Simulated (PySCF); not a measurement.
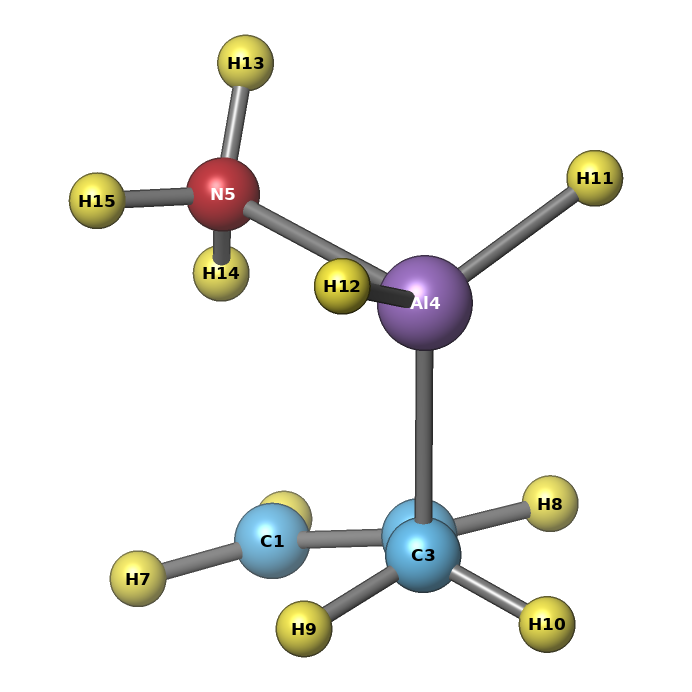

C2 lies behind C3. The molecule seen nearly along the C3–C2 bond, C3 in front. Atoms fade into the background with distance from the viewer. Computed geometry: PBE0-D3(BJ)/def2-SVP optimisation. No frequency run is at hand to confirm it as a minimum.

Question: What is the torsion angle Al4–C3–C2–C1? The sign is positive where the front bond must turn clockwise to cover the back bond.

Answer: −96°, about perpendicular.

Cost: the PBE0-D3(BJ)/def2-SVP geometry optimisation behind this (15 atoms in its input) took 84 s (wall time) on one thread of Arm Neoverse V1, with a peak memory of 0.58 GiB. The host was shared, so the time is rough.
